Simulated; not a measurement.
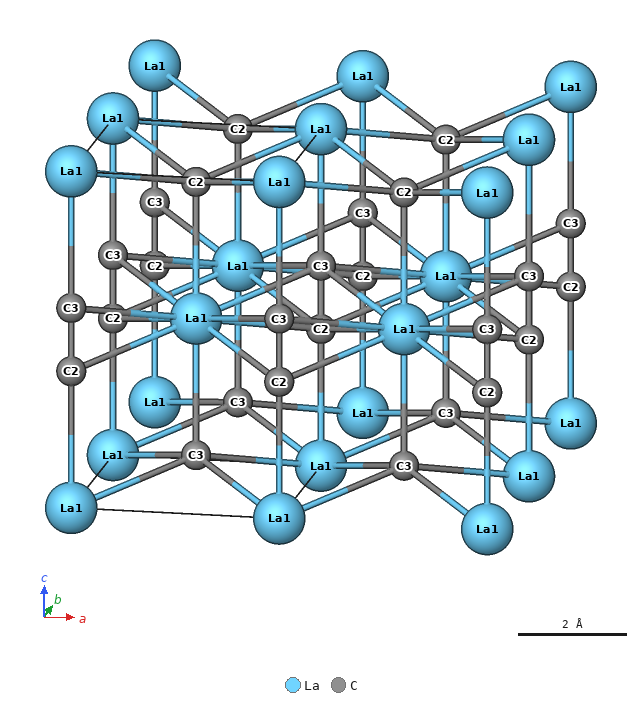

Fig. 1: The structure as given in the input (ball-and-stick view of the cell 2 times as large as that of the calculation, set on its symmetry axes, repeated 2 × 2 × 1, seen slightly off an axis; atoms are numbered from 1 in the order of the input). Near neighbours in the crystal (not all of them lie inside the picture): La has 10 C at 2.64 to 2.86 Å; C has 1 C at 1.22 Å and 5 La at 2.64 to 2.86 Å.

## Geometry relaxation of LaC$_{2}$ (part 1 of 2)

LaC$_{2}$ (3 atoms in the cell), computed with DFT PBE, scalar-relativistic, plane waves, PAW, no spin polarisation.

Figures and captions count atoms from 1; the log counts them from 0 in places.

Log:
```
Engine: dft, x86_64-unknown-linux-gnu
Pseudopotentials: kind: paw
Pseudopotential: La, paw, valence charge 11, recommended cutoff 420 eV (normal), La.paw
Pseudopotential: C, paw, valence charge 4, recommended cutoff 420 eV (normal), C.paw
Functional definition: PBE
  parameter kappa = 0.804
  parameter beta = 0.06672455060314922
  exchange = pbe_x(kappa = kappa, mu = beta*pi^2/3)
  correlation = pbe_c(beta = beta)
Crystal: 3 atoms, lattice volume = 50.855 Å³
Basis set: ecut = 420 eV, 991 PW (Γ), exchange–correlation on 60×60×60 points (8 copies of the dense FFT grid, shifted against one another)
Bands: 14, of which v1, the nominal top of the filled ones, is band 10 counted from 1 (9 counted from 0)
Symmetry: 16 space group operations
Space group: I4/mmm (ITA 139), of the structure as read, at distance tolerance 3.7e-5 Å
k-points: 163 of 1728
Non-local potential: La, projectors of the file, l = 0: 3, l = 1: 2, l = 2: 2, l = 3: 3
Non-local potential: C, projectors of the file, l = 0: 2, l = 1: 2, l = 2: 1
PAW form: soft (Blöchl's): semilocal exchange-correlation on the pseudo side does not see the compensation charge
PAW one-centre angular grid: La, 590 points (default); XC on 64 Gauss nodes
PAW one-centre angular grid: C, 110 points (default); XC on 64 Gauss nodes
Initial density: superposition of atomic densities (neutral atoms: chi_scale 0, normalization atom), corrected by the library's trained network
Initial wavefunctions: pseudopotential atomic-orbital guess
Functional: x = pbe(κ = 0.804, μ = 0.2195149727645171), c = pbe(β = 0.06672455060314922)
SCF iter   1: F=—  HF=-6752.269700 eV  |F-HF|=—  |Δ(HF+E_count)|=         —  Δρ=3.08e-3  dr2=8.98e-3  ethr=1.77e-3  ⟨swp⟩=4.2  Hψ=10956  notcnv=0
preconditioner: auto → Kerker (q_TF=auto, 2.315 Å⁻¹)  [metal: Δε(μ)=0.021 eV  Ē_g=11.473 eV  σ=0.050 eV  W_gap=0.23  n_scr=14 (ndim 8)  ℏωp=21.5 eV  f_vac=0.000  D(μ)=1.82/eV (n_scr^D=14)]
SCF iter   2: F=—  HF=-6752.270344 eV  |F-HF|=—  |Δ(HF+E_count)|=   6.44e-4  Δρ=1.49e-3  dr2=1.87e-3  ethr=4.73e-5  ⟨swp⟩=2.6  Hψ=5250  notcnv=0  defer=58
SCF iter   3: F=—  HF=-6752.271121 eV  |F-HF|=—  |Δ(HF+E_count)|=   7.76e-4  Δρ=5.31e-4  dr2=1.87e-4  ethr=9.82e-6  ⟨swp⟩=2.0  Hψ=3254  notcnv=0  defer=58
SCF iter   4: F=—  HF=-6752.271142 eV  |F-HF|=—  |Δ(HF+E_count)|=   2.18e-5  Δρ=1.06e-4  dr2=6.70e-6  ethr=9.82e-7  ⟨swp⟩=2.3  Hψ=3561  notcnv=0  defer=58
SCF iter   5: F=—  HF=-6752.271142 eV  |F-HF|=—  |Δ(HF+E_count)|=   3.52e-7  Δρ=3.01e-5  dr2=6.08e-7  ethr=3.53e-8  ⟨swp⟩=2.6  Hψ=3726  notcnv=0  defer=58
SCF iter   6: F=-6752.271142 eV  HF=-6752.271142 eV  |F-HF|=1.03e-8  |Δ(HF+E_count)|=   2.36e-7  Δρ=7.44e-6  dr2=3.69e-8  ethr=5.26e-10  ⟨swp⟩=7.1  Hψ=11619  notcnv=0
SCF 1 converged in 6 iterations: F = -6752.271142 eV  dr2 = 3.69e-8
  greatest PAW one-centre occupation: 0.972 electrons in one spin orbital (limit 2), on the La atom at site 0 (counted from 0), in its partial waves of l = 0
relax step   1: F+E_penalty+E_count = -6752.27114226 eV  Δ(F+E_penalty+E_count) = +0.000e0 eV  max|allowed force component| = 5.493e0 eV/Å  Δτ_max = 0.0000 Å  P = +7.618 GPa  Ω = 50.855 Å³  fix = [volume]  reactions: volume +7.618 GPa  (6 SCF iters, dr2 threshold 1.00e-7 eV, accepted)
Basis set: ecut = 420 eV, 1007 PW (Γ), exchange–correlation on 60×60×60 points (8 copies of the dense FFT grid, shifted against one another)
Initial density: handed on by an earlier stage of this run
Initial wavefunctions: those handed on with the density
iter 1 solved again at ethr=3.72e-4 eV; its pass at ethr=3.10e-3 eV (dr2=7.07e-2 eV) is discarded
SCF iter   1: F=—  HF=-6752.471780 eV  |F-HF|=—  |Δ(HF+E_count)|=         —  Δρ=1.23e-2  dr2=6.95e-2  ethr=3.72e-4  ⟨swp⟩=1.1  Hψ=20975  notcnv=0
preconditioner: auto → Kerker (q_TF=auto, 2.315 Å⁻¹)  [metal: Δε(μ)=0.021 eV  Ē_g=11.219 eV  σ=0.050 eV  W_gap=0.23  n_scr=14 (ndim 8)  ℏωp=21.5 eV  f_vac=0.000  D(μ)=1.83/eV (n_scr^D=14)]
SCF iter   2: F=—  HF=-6752.453910 eV  |F-HF|=—  |Δ(HF+E_count)|=   1.79e-2  Δρ=5.45e-3  dr2=1.03e-2  ethr=3.66e-4  ⟨swp⟩=2.1  Hψ=3629  notcnv=0
SCF iter   3: F=—  HF=-6752.450293 eV  |F-HF|=—  |Δ(HF+E_count)|=   3.62e-3  Δρ=8.15e-4  dr2=1.84e-4  ethr=5.44e-5  ⟨swp⟩=2.1  Hψ=3930  notcnv=0
SCF iter   4: F=—  HF=-6752.450234 eV  |F-HF|=—  |Δ(HF+E_count)|=   5.92e-5  Δρ=1.41e-4  dr2=1.00e-5  ethr=9.71e-7  ⟨swp⟩=2.0  Hψ=3288  notcnv=0
SCF iter   5: F=-6752.450234 eV  HF=-6752.450234 eV  |F-HF|=1.36e-8  |Δ(HF+E_count)|=   4.47e-7  Δρ=2.45e-5  dr2=2.68e-7  ethr=1.58e-9  ⟨swp⟩=5.4  Hψ=14574  notcnv=0
SCF 2 converged in 5 iterations: F = -6752.450234 eV  dr2 = 2.68e-7
relax step   2: F+E_penalty+E_count = -6752.45023386 eV  Δ(F+E_penalty+E_count) = -1.791e-1 eV  max|allowed force component| = 1.208e0 eV/Å  Δτ_max = 0.0179 Å  P = +1.975 GPa  Ω = 50.855 Å³  energy of the carried Pulay correction = -4.485e-17 eV  fix = [volume]  reactions: volume +1.975 GPa  (5 SCF iters, dr2 threshold 3.00e-7 eV, accepted)
iter 1 solved again at ethr=1.02e-4 eV; its pass at ethr=3.10e-3 eV (dr2=1.94e-2 eV) is discarded
SCF iter   1: F=—  HF=-6752.461087 eV  |F-HF|=—  |Δ(HF+E_count)|=         —  Δρ=5.50e-3  dr2=1.89e-2  ethr=1.02e-4  ⟨swp⟩=1.1  Hψ=20727  notcnv=0
preconditioner: auto → Kerker (q_TF=auto, 2.315 Å⁻¹)  [metal: Δε(μ)=0.026 eV  Ē_g=11.253 eV  σ=0.050 eV  W_gap=0.28  n_scr=14 (ndim 8)  ℏωp=21.5 eV  f_vac=0.000  D(μ)=0.74/eV (n_scr^D=0)]
SCF iter   2: F=—  HF=-6752.456538 eV  |F-HF|=—  |Δ(HF+E_count)|=   4.55e-3  Δρ=2.61e-3  dr2=4.15e-3  ethr=9.93e-5  ⟨swp⟩=2.2  Hψ=3631  notcnv=0
SCF iter   3: F=—  HF=-6752.455139 eV  |F-HF|=—  |Δ(HF+E_count)|=   1.40e-3  Δρ=5.55e-4  dr2=2.45e-4  ethr=2.19e-5  ⟨swp⟩=2.0  Hψ=2963  notcnv=0
SCF iter   4: F=—  HF=-6752.455070 eV  |F-HF|=—  |Δ(HF+E_count)|=   6.95e-5  Δρ=1.55e-4  dr2=1.59e-5  ethr=1.29e-6  ⟨swp⟩=2.1  Hψ=3077  notcnv=0
SCF iter   5: F=—  HF=-6752.455070 eV  |F-HF|=—  |Δ(HF+E_count)|=   2.32e-8  Δρ=3.05e-5  dr2=4.66e-7  ethr=8.36e-8  ⟨swp⟩=2.4  Hψ=3834  notcnv=0
SCF iter   6: F=-6752.455070 eV  HF=-6752.455070 eV  |F-HF|=4.68e-9  |Δ(HF+E_count)|=   3.41e-7  Δρ=6.57e-6  dr2=2.96e-8  ethr=1.58e-9  ⟨swp⟩=6.2  Hψ=12144  notcnv=0
SCF 3 converged in 6 iterations: F = -6752.455070 eV  dr2 = 2.96e-8
relax step   3: F+E_penalty+E_count = -6752.45507016 eV  Δ(F+E_penalty+E_count) = -4.836e-3 eV  max|allowed force component| = 1.327e-1 eV/Å  Δτ_max = 0.0197 Å  P = +1.410 GPa  Ω = 50.855 Å³  energy of the carried Pulay correction = +4.462e-15 eV  fix = [volume]  reactions: volume +1.410 GPa  (6 SCF iters, dr2 threshold 3.00e-7 eV, accepted)
iter 1 solved again at ethr=1.30e-5 eV; its pass at ethr=3.10e-3 eV (dr2=2.48e-3 eV) is discarded
SCF iter   1: F=—  HF=-6752.464618 eV  |F-HF|=—  |Δ(HF+E_count)|=         —  Δρ=2.07e-3  dr2=2.50e-3  ethr=1.30e-5  ⟨swp⟩=1.4  Hψ=20838  notcnv=0
preconditioner: auto → Kerker (q_TF=auto, 2.315 Å⁻¹)  [metal: Δε(μ)=0.016 eV  Ē_g=11.311 eV  σ=0.050 eV  W_gap=0.18  n_scr=14 (ndim 8)  ℏωp=21.5 eV  f_vac=0.000  D(μ)=1.16/eV (n_scr^D=10)]
SCF iter   2: F=—  HF=-6752.464066 eV  |F-HF|=—  |Δ(HF+E_count)|=   5.52e-4  Δρ=1.20e-3  dr2=8.95e-4  ethr=1.30e-5  ⟨swp⟩=1.9  Hψ=2709  notcnv=0
SCF iter   3: F=—  HF=-6752.463759 eV  |F-HF|=—  |Δ(HF+E_count)|=   3.07e-4  Δρ=2.03e-4  dr2=2.91e-5  ethr=4.71e-6  ⟨swp⟩=2.0  Hψ=3004  notcnv=0
SCF iter   4: F=—  HF=-6752.463752 eV  |F-HF|=—  |Δ(HF+E_count)|=   7.18e-6  Δρ=6.96e-5  dr2=2.41e-6  ethr=1.53e-7  ⟨swp⟩=2.6  Hψ=3633  notcnv=0
SCF iter   5: F=-6752.463753 eV  HF=-6752.463753 eV  |F-HF|=6.56e-8  |Δ(HF+E_count)|=   7.89e-7  Δρ=1.35e-5  dr2=9.67e-8  ethr=1.58e-9  ⟨swp⟩=6.8  Hψ=12802  notcnv=0
SCF 4 converged in 5 iterations: F = -6752.463753 eV  dr2 = 9.67e-8
relax step   4: F+E_penalty+E_count = -6752.46375301 eV  Δ(F+E_penalty+E_count) = -8.683e-3 eV  max|allowed force component| = 3.386e-2 eV/Å  Δτ_max = 0.0075 Å  P = +0.882 GPa  Ω = 50.855 Å³  fix = [volume]  reactions: volume +0.882 GPa  (5 SCF iters, dr2 threshold 3.00e-7 eV, accepted)
iter 1 solved again at ethr=5.57e-8 eV; its pass at ethr=3.10e-3 eV (dr2=1.06e-5 eV) is discarded
SCF iter   1: F=—  HF=-6752.463773 eV  |F-HF|=—  |Δ(HF+E_count)|=         —  Δρ=1.37e-4  dr2=1.12e-5  ethr=5.57e-8  ⟨swp⟩=2.2  Hψ=18805  notcnv=0
preconditioner: auto → Kerker (q_TF=auto, 2.315 Å⁻¹)  [metal: Δε(μ)=0.020 eV  Ē_g=11.294 eV  σ=0.050 eV  W_gap=0.22  n_scr=14 (ndim 8)  ℏωp=21.5 eV  f_vac=0.000  D(μ)=1.10/eV (n_scr^D=10)]
SCF iter   2: F=—  HF=-6752.463766 eV  |F-HF|=—  |Δ(HF+E_count)|=   6.21e-6  Δρ=5.96e-5  dr2=1.84e-6  ethr=5.57e-8  ⟨swp⟩=2.0  Hψ=2938  notcnv=0
SCF iter   3: F=-6752.463766 eV  HF=-6752.463766 eV  |F-HF|=2.87e-8  |Δ(HF+E_count)|=   5.75e-7  Δρ=1.15e-5  dr2=6.87e-8  ethr=3.77e-10  ⟨swp⟩=4.0  Hψ=9799  notcnv=0
SCF 5 converged in 3 iterations: F = -6752.463766 eV  dr2 = 6.87e-8
relax step   5: F+E_penalty+E_count = -6752.46376585 eV  Δ(F+E_penalty+E_count) = -1.284e-5 eV  max|allowed force component| = 3.034e-3 eV/Å  Δτ_max = 0.0004 Å  P = +0.851 GPa  Ω = 50.855 Å³  energy of the carried Pulay correction = -1.121e-17 eV  fix = [volume]  reactions: volume +0.851 GPa  (3 SCF iters, dr2 threshold 7.17e-8 eV, accepted)
Initial wavefunctions: pseudopotential atomic-orbital guess (no wavefunctions were taken with the density)
iter 1 solved again at ethr=1.50e-7 eV; its pass at ethr=3.10e-3 eV (dr2=2.85e-5 eV) is discarded
SCF iter   1: F=—  HF=-6752.463755 eV  |F-HF|=—  |Δ(HF+E_count)|=         —  Δρ=3.89e-5  dr2=1.25e-7  ethr=1.50e-7  ⟨swp⟩=4.0  Hψ=18394  notcnv=0
preconditioner: auto → Kerker (q_TF=auto, 2.315 Å⁻¹)  [metal: Δε(μ)=0.020 eV  Ē_g=11.295 eV  σ=0.050 eV  W_gap=0.22  n_scr=14 (ndim 8)  ℏωp=21.5 eV  f_vac=0.000  D(μ)=1.10/eV (n_scr^D=10)]
SCF iter   2: F=—  HF=-6752.463752 eV  |F-HF|=—  |Δ(HF+E_count)|=   2.89e-6  Δρ=2.10e-5  dr2=4.19e-8  ethr=6.59e-10  ⟨swp⟩=2.3  Hψ=3246  notcnv=0
SCF iter   3: F=—  HF=-6752.463752 eV  |F-HF|=—  |Δ(HF+E_count)|=   1.70e-7  Δρ=1.44e-6  dr2=6.14e-10  ethr=2.21e-10  ⟨swp⟩=2.1  Hψ=3245  notcnv=0
SCF iter   4: F=-6752.463752 eV  HF=-6752.463752 eV  |F-HF|=0.00e0  |Δ(HF+E_count)|=  4.90e-10  Δρ=1.87e-7  dr2=1.62e-11  ethr=2.53e-12  ⟨swp⟩=5.2  Hψ=9054  notcnv=0
SCF 6 converged in 4 iterations: F = -6752.463752 eV  dr2 = 1.62e-11
relax step   6: F+E_penalty+E_count = -6752.46375233 eV  Δ(F+E_penalty+E_count) = +1.352e-5 eV  max|allowed force component| = 4.293e-3 eV/Å  Δτ_max = 0.0000 Å  P = +0.834 GPa  Ω = 50.855 Å³  fix = [volume]  reactions: volume +0.834 GPa  stress off target by 7.89e-3 GPa on what of the cell is left free  SCF on the basis re-selected at this cell (its energy is not comparable with the rows above)  (4 SCF iters)
```

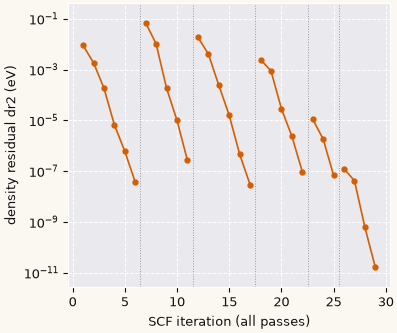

Fig. 2: Convergence of the self-consistent field: density residual dr2 against the SCF iteration. The dotted lines part the SCF passes of the relaxation: geometry steps, rejected trials and re-solves on a re-selected basis. The 6 passes take 3 to 6 iterations each, 29 in all.

Timing: the PBE fixed-volume relaxation behind this (3 atoms in its input) took 24 s on 4 threads of Intel Xeon at 2.5 GHz (Skylake/Cascade Lake), with a peak memory of 0.49 GiB. Command: `dft run input.yaml --threads 4 --pin off --max-ram 9216MiB --backend cpu --events-out ev --progress --plain --runs-dir out`. The host was shared, and the program was a development build.
